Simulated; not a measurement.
# AlGa2Sb3: a trial structure relaxed, part 2 of 3

The task: take a trial cell of AlGa2Sb3 to zero force and stress.

DFT PBE, scalar-relativistic, plane waves, PAW. Earlier steps stand in the parts before.

### Step 3. Coarse relaxation

input.yaml

```yaml
crystal:
  lattice:
    - [-2.03493894, 2.03493894, 8.63351474]
    - [2.03493894, -2.03493894, 8.63351474]
    - [2.03493894, 2.03493894, -8.63351474]
  atoms:
    - { symbol: Al, position: [0.25, 0.75, 0.5] }
    - { symbol: Ga, position: [0.58333333, 0.08333333, 0.5] }
    - { symbol: Ga, position: [0.91666667, 0.41666667, 0.5] }
    - { symbol: Sb, position: [0.83333333, 0.83333333, 0.0] }
    - { symbol: Sb, position: [0.5, 0.5, 0.0] }
    - { symbol: Sb, position: [0.16666667, 0.16666667, 0.0] }
basis:
  ecutwfc: 420
kpoints:
  mp_grid: { grid: [6, 6, 6] }
hamiltonian:
  xc: pbe
scf:
  occupations: { method: gaussian, width: 0.1 }
  lower_state_search: "off"
output:
  forces: true
  stress: true
  eigenvalues: true
relax:
  adjacent_minimum: "off"
  f_tol: 0.04
  max_steps: 70
  cell: { stress_tol: 0.4 }
```

Command:

```bash
dft run input.yaml --threads 1 --pin off --max-ram 2560MiB --backend cpu --events-out ev --progress --plain --runs-dir out
```

The log of the run:

```text
Warning: RAYON_NUM_THREADS=1 ignored (pool sized by the plan → 1); use --threads N
basis.fft_grid_basis auto: the FFT boxes are laid along the combinations [[1, 0, 1], [0, 1, 1], [0, 0, 1]] of the cell's own vectors, 4.070, 4.070 and 9.101 Å long. The dense box has 30×30×64 points. Along the cell's own vectors, as sized, it would have 64×64×64, 4.55 times as many. Of the 8 symmetry operations that the crystal satisfies within crystal.symmetry.tolerance (time reversal apart; of a slab, those that keep its plane) the dense box along the cell's own vectors carries 8, and the one as laid loses 6 of those. basis.fft_grid_basis: typed keeps the cell's own vectors: state it where this run's energies or levels are differenced outside the engine with another run's, or held beside a run that keeps those vectors.
Engine: dft, x86_64-unknown-linux-gnu
Pseudopotentials: kind: paw
Pseudopotential: Al, paw, valence charge 3, recommended cutoff 420 eV (normal), Al.paw
Pseudopotential: Ga, paw, valence charge 13, recommended cutoff 420 eV (normal), Ga.paw
Pseudopotential: Sb, paw, valence charge 15, recommended cutoff 420 eV (normal), Sb.paw
Functional definition: PBE
  parameter kappa = 0.804
  parameter beta = 0.06672455060314922
  exchange = pbe_x(kappa = kappa, mu = beta*pi^2/3)
  correlation = pbe_c(beta = beta)
Crystal: 6 atoms, lattice volume = 143.005 Å³
Basis set: ecut = 420 eV, 2793 PW (Γ), FFT grids on a1+a3, a2+a3, a3, exchange–correlation on 60×60×128 points (8 copies of the dense FFT grid, shifted against one another)
Bands: 45, of which v1, the nominal top of the filled ones, is band 37 counted from 1 (36 counted from 0)
Symmetry: 8 space group operations
Space group: I-4m2 (ITA 119), of the structure as read, at distance tolerance 5.2e-5 Å
k-points: 30 of 216 (time reversal used)
Non-local potential: Al, projectors of the file, l = 0: 2, l = 1: 2, l = 2: 1
Non-local potential: Ga, projectors of the file, l = 0: 2, l = 1: 2, l = 2: 3, l = 3: 1
Non-local potential: Sb, projectors of the file, l = 0: 2, l = 1: 2, l = 2: 2, l = 3: 2
PAW form: soft (Blöchl's): semilocal exchange-correlation on the pseudo side does not see the compensation charge
PAW one-centre angular grid: Al, 110 points (default); XC on 64 Gauss nodes
PAW one-centre angular grid: Ga, 590 points (default); XC on 64 Gauss nodes
PAW one-centre angular grid: Sb, 590 points (default); XC on 64 Gauss nodes
Initial density: superposition of atomic densities (neutral atoms: chi_scale 0, normalization atom), corrected by the library's trained network
Initial wavefunctions: pseudopotential atomic-orbital guess
Functional: x = pbe(κ = 0.804, μ = 0.2195149727645171), c = pbe(β = 0.06672455060314922)
SCF iter   1: F=—  HF=-27556.264761 eV  |F-HF|=—  |Δ(HF+E_count)|=         —  Δρ=1.24e-3  dr2=2.46e-3  ethr=1.77e-3  ⟨swp⟩=8.1  Hψ=5633  notcnv=0
preconditioner: auto → Resta (q_TF=auto, 2.445 Å⁻¹)  ε∞=3.4  [insulator: Δε(μ)=0.686 eV  Ē_g=13.273 eV  σ=0.100 eV  W_gap=1.00  n_scr=42 (ndim 8)  ℏωp=20.6 eV  f_vac=0.021  D(μ)=0.00/eV (n_scr^D=0)  ε∞_Penn≈3.4]
SCF iter   2: F=—  HF=-27556.258701 eV  |F-HF|=—  |Δ(HF+E_count)|=   6.06e-3  Δρ=8.70e-4  dr2=1.34e-3  ethr=3.33e-6  ⟨swp⟩=2.0  Hψ=2700  notcnv=0
SCF iter   3: F=—  HF=-27556.258509 eV  |F-HF|=—  |Δ(HF+E_count)|=   1.92e-4  Δρ=4.28e-4  dr2=4.18e-4  ethr=1.82e-6  ⟨swp⟩=2.8  Hψ=2512  notcnv=0
SCF iter   4: F=—  HF=-27556.258662 eV  |F-HF|=—  |Δ(HF+E_count)|=   1.53e-4  Δρ=2.23e-4  dr2=6.96e-5  ethr=5.65e-7  ⟨swp⟩=2.0  Hψ=2395  notcnv=0
SCF iter   5: F=—  HF=-27556.258647 eV  |F-HF|=—  |Δ(HF+E_count)|=   1.43e-5  Δρ=1.21e-4  dr2=1.86e-5  ethr=9.40e-8  ⟨swp⟩=2.0  Hψ=2395  notcnv=0
SCF iter   6: F=—  HF=-27556.258653 eV  |F-HF|=—  |Δ(HF+E_count)|=   5.24e-6  Δρ=1.76e-5  dr2=6.85e-7  ethr=2.51e-8  ⟨swp⟩=2.0  Hψ=2394  notcnv=0
SCF iter   7: F=—  HF=-27556.258654 eV  |F-HF|=—  |Δ(HF+E_count)|=   1.02e-6  Δρ=6.49e-6  dr2=1.01e-7  ethr=9.25e-10  ⟨swp⟩=2.0  Hψ=1945  notcnv=0
SCF iter   8: F=-27556.258654 eV  HF=-27556.258654 eV  |F-HF|=6.48e-10  |Δ(HF+E_count)|=   5.66e-9  Δρ=1.73e-6  dr2=6.09e-9  ethr=1.35e-10  ⟨swp⟩=9.5  Hψ=5407  notcnv=0
SCF 1 converged in 8 iterations: F = -27556.258654 eV  dr2 = 6.09e-9
relax step   1: F+E_penalty+E_count = -27556.25865364 eV  Δ(F+E_penalty+E_count) = +0.000e0 eV  max|allowed force component| = 6.175e-2 eV/Å  Δτ_max = 0.0000 Å  P = +18.346 GPa  Ω = 143.005 Å³  (8 SCF iters, dr2 threshold 1.00e-7 eV, accepted)
Crystal: 6 atoms, lattice volume = 164.463 Å³
Basis set: ecut = 420 eV, 3183 PW (Γ), FFT grids on a1+a3, a2+a3, a3, exchange–correlation on 60×60×128 points (8 copies of the dense FFT grid, shifted against one another)
Initial density: handed on by an earlier stage of this run
Initial wavefunctions: those handed on with the density
iter 1 solved again at ethr=8.38e-5 eV; its pass at ethr=3.10e-3 eV (dr2=6.20e-2 eV) is discarded
SCF iter   1: F=—  HF=-27557.731051 eV  |F-HF|=—  |Δ(HF+E_count)|=         —  Δρ=5.23e-3  dr2=6.19e-2  ethr=8.38e-5  ⟨swp⟩=1.0  Hψ=8062  notcnv=0
preconditioner: auto → Resta (q_TF=auto, 2.388 Å⁻¹)  ε∞=3.3  [insulator: Δε(μ)=0.703 eV  Ē_g=12.711 eV  σ=0.100 eV  W_gap=1.00  n_scr=42 (ndim 8)  ℏωp=19.2 eV  f_vac=0.075  D(μ)=0.00/eV (n_scr^D=0)  ε∞_Penn≈3.3]
SCF iter   2: F=—  HF=-27557.729098 eV  |F-HF|=—  |Δ(HF+E_count)|=   1.95e-3  Δρ=3.13e-3  dr2=2.20e-2  ethr=8.37e-5  ⟨swp⟩=1.6  Hψ=1393  notcnv=0
SCF iter   3: F=—  HF=-27557.733817 eV  |F-HF|=—  |Δ(HF+E_count)|=   4.72e-3  Δρ=7.86e-4  dr2=2.87e-3  ethr=2.98e-5  ⟨swp⟩=2.0  Hψ=1709  notcnv=0
SCF iter   4: F=—  HF=-27557.734835 eV  |F-HF|=—  |Δ(HF+E_count)|=   1.02e-3  Δρ=2.75e-4  dr2=1.95e-4  ethr=3.88e-6  ⟨swp⟩=2.2  Hψ=1864  notcnv=0
SCF iter   5: F=—  HF=-27557.735187 eV  |F-HF|=—  |Δ(HF+E_count)|=   3.52e-4  Δρ=1.63e-4  dr2=3.57e-5  ethr=2.64e-7  ⟨swp⟩=2.1  Hψ=2094  notcnv=0
SCF iter   6: F=—  HF=-27557.735175 eV  |F-HF|=—  |Δ(HF+E_count)|=   1.22e-5  Δρ=6.00e-5  dr2=4.90e-6  ethr=4.83e-8  ⟨swp⟩=3.1  Hψ=2177  notcnv=0
SCF iter   7: F=-27557.735186 eV  HF=-27557.735186 eV  |F-HF|=7.85e-7  |Δ(HF+E_count)|=   1.08e-5  Δρ=1.46e-5  dr2=2.82e-7  ethr=8.11e-10  ⟨swp⟩=7.1  Hψ=7449  notcnv=0
SCF 2 converged in 7 iterations: F = -27557.735186 eV  dr2 = 2.82e-7
relax step   2: F+E_penalty+E_count = -27557.73518635 eV  Δ(F+E_penalty+E_count) = -1.477e0 eV  max|allowed force component| = 8.678e-3 eV/Å  Δτ_max = 0.0055 Å  P = +5.248 GPa  Ω = 164.463 Å³  energy of the carried Pulay correction = -5.594e-3 eV  (7 SCF iters, dr2 threshold 6.00e-7 eV, accepted)
Crystal: 6 atoms, lattice volume = 174.965 Å³
Basis set: ecut = 420 eV, 3407 PW (Γ), FFT grids on a1+a3, a2+a3, a3, exchange–correlation on 60×60×128 points (8 copies of the dense FFT grid, shifted against one another)
iter 1 solved again at ethr=1.39e-5 eV; its pass at ethr=3.10e-3 eV (dr2=1.03e-2 eV) is discarded
SCF iter   1: F=—  HF=-27557.943535 eV  |F-HF|=—  |Δ(HF+E_count)|=         —  Δρ=2.05e-3  dr2=1.01e-2  ethr=1.39e-5  ⟨swp⟩=2.0  Hψ=7855  notcnv=0
preconditioner: auto → Resta (q_TF=auto, 2.364 Å⁻¹)  ε∞=3.2  [insulator: Δε(μ)=0.354 eV  Ē_g=12.468 eV  σ=0.100 eV  W_gap=0.99  n_scr=42 (ndim 8)  ℏωp=18.6 eV  f_vac=0.069  D(μ)=0.01/eV (n_scr^D=0)  ε∞_Penn≈3.2]
SCF iter   2: F=—  HF=-27557.943170 eV  |F-HF|=—  |Δ(HF+E_count)|=   3.65e-4  Δρ=1.26e-3  dr2=3.94e-3  ethr=1.36e-5  ⟨swp⟩=1.1  Hψ=1355  notcnv=0
SCF iter   3: F=—  HF=-27557.943802 eV  |F-HF|=—  |Δ(HF+E_count)|=   6.31e-4  Δρ=2.45e-4  dr2=2.53e-4  ethr=5.33e-6  ⟨swp⟩=2.0  Hψ=1710  notcnv=0
SCF iter   4: F=—  HF=-27557.943933 eV  |F-HF|=—  |Δ(HF+E_count)|=   1.31e-4  Δρ=1.14e-4  dr2=3.03e-5  ethr=3.42e-7  ⟨swp⟩=2.0  Hψ=2011  notcnv=0
SCF iter   5: F=—  HF=-27557.943992 eV  |F-HF|=—  |Δ(HF+E_count)|=   5.93e-5  Δρ=5.39e-5  dr2=5.08e-6  ethr=4.09e-8  ⟨swp⟩=2.0  Hψ=2011  notcnv=0
SCF iter   6: F=—  HF=-27557.943993 eV  |F-HF|=—  |Δ(HF+E_count)|=   1.41e-6  Δρ=1.98e-5  dr2=9.98e-7  ethr=6.86e-9  ⟨swp⟩=3.0  Hψ=2233  notcnv=0
SCF iter   7: F=-27557.943995 eV  HF=-27557.943994 eV  |F-HF|=1.30e-7  |Δ(HF+E_count)|=   9.31e-7  Δρ=5.05e-6  dr2=4.08e-8  ethr=8.11e-10  ⟨swp⟩=8.2  Hψ=6570  notcnv=0
SCF 3 converged in 7 iterations: F = -27557.943995 eV  dr2 = 4.08e-8
relax step   3: F+E_penalty+E_count = -27557.94399456 eV  Δ(F+E_penalty+E_count) = -2.088e-1 eV  max|allowed force component| = 6.827e-3 eV/Å  Δτ_max = 0.0020 Å  P = +1.389 GPa  Ω = 174.965 Å³  energy of the carried Pulay correction = -8.059e-3 eV  (7 SCF iters, dr2 threshold 6.00e-7 eV, accepted)
Crystal: 6 atoms, lattice volume = 179.083 Å³
Basis set: ecut = 420 eV, 3543 PW (Γ), FFT grids on a1+a3, a2+a3, a3, exchange–correlation on 60×60×128 points (8 copies of the dense FFT grid, shifted against one another)
iter 1 solved again at ethr=1.84e-6 eV; its pass at ethr=3.10e-3 eV (dr2=1.36e-3 eV) is discarded
SCF iter   1: F=—  HF=-27557.962816 eV  |F-HF|=—  |Δ(HF+E_count)|=         —  Δρ=7.46e-4  dr2=1.32e-3  ethr=1.84e-6  ⟨swp⟩=2.3  Hψ=7633  notcnv=0
preconditioner: auto → Resta (q_TF=auto, 2.355 Å⁻¹)  ε∞=3.2  [insulator: Δε(μ)=0.205 eV  Ē_g=12.389 eV  σ=0.100 eV  W_gap=0.84  n_scr=42 (ndim 8)  ℏωp=18.4 eV  f_vac=0.066  D(μ)=0.06/eV (n_scr^D=0)  ε∞_Penn≈3.2]
SCF iter   2: F=—  HF=-27557.962761 eV  |F-HF|=—  |Δ(HF+E_count)|=   5.56e-5  Δρ=4.60e-4  dr2=5.28e-4  ethr=1.79e-6  ⟨swp⟩=1.0  Hψ=1352  notcnv=0
SCF iter   3: F=—  HF=-27557.962802 eV  |F-HF|=—  |Δ(HF+E_count)|=   4.18e-5  Δρ=9.18e-5  dr2=2.89e-5  ethr=7.13e-7  ⟨swp⟩=2.0  Hψ=1710  notcnv=0
SCF iter   4: F=—  HF=-27557.962820 eV  |F-HF|=—  |Δ(HF+E_count)|=   1.73e-5  Δρ=5.03e-5  dr2=4.69e-6  ethr=3.90e-8  ⟨swp⟩=2.0  Hψ=2011  notcnv=0
SCF iter   5: F=—  HF=-27557.962827 eV  |F-HF|=—  |Δ(HF+E_count)|=   7.14e-6  Δρ=2.54e-5  dr2=1.67e-6  ethr=6.33e-9  ⟨swp⟩=2.0  Hψ=2011  notcnv=0
SCF iter   6: F=-27557.962828 eV  HF=-27557.962828 eV  |F-HF|=1.89e-7  |Δ(HF+E_count)|=   7.89e-7  Δρ=7.09e-6  dr2=1.78e-7  ethr=8.11e-10  ⟨swp⟩=8.1  Hψ=6677  notcnv=0
SCF 4 converged in 6 iterations: F = -27557.962828 eV  dr2 = 1.78e-7
relax step   4: F+E_penalty+E_count = -27557.96282787 eV  Δ(F+E_penalty+E_count) = -1.883e-2 eV  max|allowed force component| = 1.285e-3 eV/Å  Δτ_max = 0.0013 Å  P = +0.172 GPa  Ω = 179.083 Å³  energy of the carried Pulay correction = -8.982e-3 eV  (6 SCF iters, dr2 threshold 6.00e-7 eV, accepted)
Basis set: ecut = 420 eV, 3543 PW (Γ), FFT grids on a1+a3, a2+a3, a3, exchange–correlation on 60×60×144 points (8 copies of the dense FFT grid, shifted against one another)
Initial wavefunctions: pseudopotential atomic-orbital guess (no wavefunctions were taken with the density)
iter 1 solved again at ethr=6.03e-7 eV; its pass at ethr=3.10e-3 eV (dr2=4.46e-4 eV) is discarded
SCF iter   1: F=—  HF=-27557.932036 eV  |F-HF|=—  |Δ(HF+E_count)|=         —  Δρ=1.34e-3  dr2=1.17e-4  ethr=6.03e-7  ⟨swp⟩=3.4  Hψ=8786  notcnv=0
preconditioner: auto → Resta (q_TF=auto, 2.355 Å⁻¹)  ε∞=3.2  [insulator: Δε(μ)=0.205 eV  Ē_g=12.397 eV  σ=0.100 eV  W_gap=0.84  n_scr=42 (ndim 8)  ℏωp=18.4 eV  f_vac=0.061  D(μ)=0.06/eV (n_scr^D=0)  ε∞_Penn≈3.2]
SCF iter   2: F=—  HF=-27557.966468 eV  |F-HF|=—  |Δ(HF+E_count)|=   3.44e-2  Δρ=6.76e-4  dr2=2.38e-5  ethr=1.58e-7  ⟨swp⟩=2.2  Hψ=2019  notcnv=0
SCF iter   3: F=—  HF=-27557.977306 eV  |F-HF|=—  |Δ(HF+E_count)|=   1.08e-2  Δρ=2.33e-4  dr2=4.66e-6  ethr=3.22e-8  ⟨swp⟩=2.0  Hψ=2011  notcnv=0
SCF iter   4: F=—  HF=-27557.978735 eV  |F-HF|=—  |Δ(HF+E_count)|=   1.43e-3  Δρ=4.00e-5  dr2=9.91e-7  ethr=6.29e-9  ⟨swp⟩=2.0  Hψ=2011  notcnv=0
SCF iter   5: F=—  HF=-27557.978768 eV  |F-HF|=—  |Δ(HF+E_count)|=   3.29e-5  Δρ=7.89e-6  dr2=2.54e-7  ethr=1.34e-9  ⟨swp⟩=2.0  Hψ=2011  notcnv=0
SCF iter   6: F=—  HF=-27557.978769 eV  |F-HF|=—  |Δ(HF+E_count)|=   6.96e-7  Δρ=2.90e-6  dr2=3.47e-8  ethr=3.44e-10  ⟨swp⟩=2.7  Hψ=1937  notcnv=0
SCF iter   7: F=-27557.978769 eV  HF=-27557.978769 eV  |F-HF|=6.81e-9  |Δ(HF+E_count)|=   5.02e-8  Δρ=8.89e-7  dr2=2.63e-9  ethr=5.19e-12  ⟨swp⟩=4.1  Hψ=5294  notcnv=0
SCF 5 converged in 7 iterations: F = -27557.978769 eV  dr2 = 2.63e-9
relax step   5: F+E_penalty+E_count = -27557.97876859 eV  Δ(F+E_penalty+E_count) = -1.594e-2 eV  max|allowed force component| = 4.470e-4 eV/Å  Δτ_max = 0.0000 Å  P = +0.313 GPa  Ω = 179.083 Å³  stress off target by 3.23e-1 GPa  SCF on the basis re-selected at this cell (its energy is not comparable with the rows above)  (7 SCF iters)
basis re-selected at this cell: Δ(F+E_penalty+E_count) = -1.594e-2 eV, ΔP = +0.141 GPa vs the last step (what re-selecting the basis moved, of the pressure what is left beyond the Pulay correction that the steps carried, after the strain that the cell walked since its last selection, with what the two solves' SCF thresholds leave and, on support functions, any second-order correction that the steps lacked; it is no measure of the basis error at this ecutwfc). The dense FFT grid was sized anew with the basis: this SCF ran on 30×30×72 points, the steps before it on 30×30×64, so part of this shift can come from that change (see relax.cell in the input reference). This SCF's stress stands 3.23e-1 GPa from its target on what of the cell is left free (relax.cell.stress_tol is 4.00e-1 GPa) and its largest allowed force component is 4.47e-4 eV/Å (relax.f_tol is 4.00e-2 eV/Å): within both
SCF converged after 7 iterations
Free energy (F): -27557.978769 eV
Harris-Foulkes:  -27557.978769 eV  (|F-HF|=6.81e-9)
Internal energy: -27557.978468 eV  (E = F + TS)
E sigma→0 (E₀):  -27557.978618 eV
Entropy (-TS):   -0.000301 eV (-0.050 meV/atom)
Fermi energy:    6.865867 eV
--- Per-component energies (eV) ---
  E_band       = -763.612980
  E_kinetic    = 873.352404
  E_local      = -10412.042316  (includes V_loc(G=0)·N_el)
  E_nonlocal   = 1948.416111
  E_hartree    = 4786.551425
  E_xc         = -590.913710
  E_vxc        = -430.652771  (∫ρ·V_xc dr)
  E_paw        = -18174.430738  (= ΣΔE_a)
  E_vpaw       = -2315.789897  (= ΣTr[D̂ρ^β])
  E_aug_tail   = -0.000252  (compensation charges beyond the density's cutoff)
  E_ewald      = -5988.911392
  E_smearing   = -0.000301  (= −TS)
  E_closure    = 0.000000  (closes the sum)
  Σ components = -27557.978769   (vs F -27557.978769, Δ=0.00e0)
--- Forces (eV/Å), atoms counted from 1 ---
  atom   1  Al    -0.00000000     0.00000000    -0.00000000
  atom   2  Ga    -0.00000000     0.00000000     0.00003965
  atom   3  Ga    -0.00000000    -0.00000000    -0.00003965
  atom   4  Sb     0.00000000     0.00000000    -0.00044702
  atom   5  Sb     0.00000000     0.00000000     0.00000000
  atom   6  Sb     0.00000000     0.00000000     0.00044702
  max |Σ_I F_I| component: 2.78e-17 eV/Å
--- Stress (GPa, compression-positive) ---
        0.322730       0.000000       0.000000
        0.000000       0.322730       0.000000
       -0.000000       0.000000       0.292799
  P = ⅓ Tr σ = 0.3128 GPa (3.128 kbar)
--- Band table (eV; the first three rows and the last of 30) ---
  k-point 0: bands = ["-21.8402", "-21.8384", "-21.8384", "-21.8261", "-21.8213", "-21.7435", "-21.7435", "-21.7420", "-21.7412", "-21.7233", "-21.7233", "-21.7150", "-21.7138", "-21.7135", "-21.7131", "-8.1170", "-8.0964", "-8.0830", "-8.0830", "-8.0717", "-8.0717", "-8.0536", "-8.0483", "-8.0426", "-8.0412", "-4.2453", "-2.9945", "-2.8408", "1.6151", "2.1243", "4.7584", "4.7584", "4.8204", "4.8204", "6.7396", "6.7396", "6.7454", "6.9491", "7.7570", "8.0946", "8.9110", "8.9884", "9.6351", "9.6409", "9.6409"]
  k-point 1: bands = ["-21.8389", "-21.8387", "-21.8384", "-21.8256", "-21.8217", "-21.7441", "-21.7434", "-21.7406", "-21.7400", "-21.7242", "-21.7231", "-21.7152", "-21.7143", "-21.7125", "-21.7123", "-8.1144", "-8.0937", "-8.0896", "-8.0799", "-8.0739", "-8.0731", "-8.0509", "-8.0476", "-8.0439", "-8.0430", "-3.8971", "-2.7810", "-2.6437", "1.2301", "1.7234", "3.9294", "3.9594", "4.2719", "4.9446", "4.9844", "5.8421", "5.8523", "8.5241", "9.2539", "9.3706", "9.7758", "9.8962", "10.0881", "10.8691", "10.9647"]
  k-point 2: bands = ["-21.8393", "-21.8393", "-21.8356", "-21.8245", "-21.8225", "-21.7454", "-21.7432", "-21.7379", "-21.7377", "-21.7260", "-21.7225", "-21.7158", "-21.7155", "-21.7107", "-21.7106", "-8.1189", "-8.0977", "-8.0932", "-8.0716", "-8.0704", "-8.0702", "-8.0492", "-8.0491", "-8.0455", "-8.0452", "-2.9400", "-2.3175", "-2.2433", "0.5936", "1.0228", "2.0287", "3.3348", "3.3422", "4.8092", "4.8139", "5.0291", "5.0581", "7.8626", "8.4034", "8.6000", "9.0082", "11.7509", "12.0841", "12.6187", "12.6200"]
  k-point 29: bands = ["-21.8402", "-21.8384", "-21.8384", "-21.8261", "-21.8213", "-21.7435", "-21.7435", "-21.7419", "-21.7412", "-21.7233", "-21.7233", "-21.7150", "-21.7138", "-21.7135", "-21.7130", "-8.1168", "-8.0968", "-8.0830", "-8.0830", "-8.0716", "-8.0716", "-8.0538", "-8.0481", "-8.0426", "-8.0412", "-3.9862", "-3.7860", "-2.0712", "0.5298", "3.9909", "4.4067", "4.4067", "4.5208", "5.7721", "5.7721", "5.8939", "5.8939", "7.8144", "7.9980", "8.3987", "8.7813", "9.4530", "9.5776", "10.9002", "10.9002"]
--- Relaxed structure (4 steps of the walk, 4 accepted, 1 SCFs on fresh bases) ---
  F+E_penalty+E_count = -27557.97876859 eV   max|allowed force component| = 4.470e-4 eV/Å   (the final SCF, on the basis selected at the relaxed cell)
  cell:  # Å, volume = 179.0830 Å³
    - [-2.1965748176044744, 2.1965748176044744, 9.279023300498515]
    - [2.1965748176044744, -2.1965748176044744, 9.279023300498515]
    - [2.1965748176044744, 2.1965748176044744, -9.279023300498515]
  atoms:
    - { symbol: Al, position: [0.25, 0.75, 0.5] }
    - { symbol: Ga, position: [0.5830889205142717, 0.08308892051427172, 0.5] }
    - { symbol: Ga, position: [0.9169110794857283, 0.41691107948572825, 0.5] }
    - { symbol: Sb, position: [0.8334554294070048, 0.8334554294070048, -8.416319826985657e-34] }
    - { symbol: Sb, position: [0.5, 0.5, -4.274721472188685e-34] }
    - { symbol: Sb, position: [0.166544570592995, 0.166544570592995, 6.210643396695684e-35] }
```

Run time: 2.5 min. Hardware: 1 thread of AMD EPYC (Zen 3), shared host; peak memory 0.52 GiB.

Relaxation path:

```
step  energy from step 1 (eV/cell)  largest force component (eV/Å)  pressure (GPa)  volume (Å³)
   1                        0.0000                          0.0618           18.35       143.00
   2                       -1.4765                          0.0087            5.25       164.46
   3                       -1.6853                          0.0068            1.39       174.97
   4                       -1.7042                          0.0013            0.17       179.08
   5                       -1.7201                          0.0004            0.31       179.08
```

Step 1 is the start. Step 5 repeats the geometry before it on a plane-wave basis chosen anew for that cell, so its energy need not be comparable with the rows above.

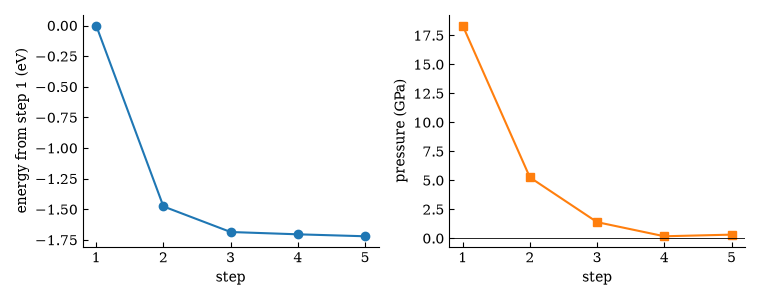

Energy and pressure along the relaxation.

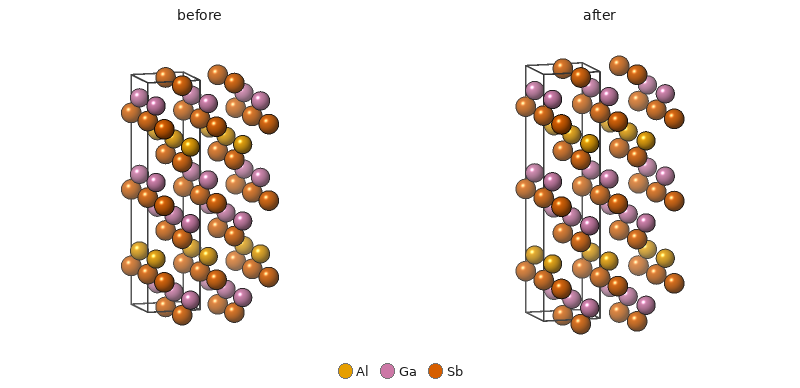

The structure before (left) and after (right) the relaxation, drawn at the same scale.

Lengths and angles in the start's conventional setting:

|  | before | after | change |
| --- | --- | --- | --- |
| a (Å) | 4.070 | 4.393 | +7.9 % |
| b (Å) | 4.070 | 4.393 | +7.9 % |
| c (Å) | 17.267 | 18.558 | +7.5 % |
| volume (Å³/atom) | 23.83 | 29.85 | +25.2 % |
| shortest distance (Å) | 2.492 | 2.684 | +7.7 % |
| space group (0.01 Å) | I-4m2 | I-4m2 | same |

Forces and stress were held to the start's 8 operations: a distortion of lower symmetry was not tested.

[end of part 2 of 3]
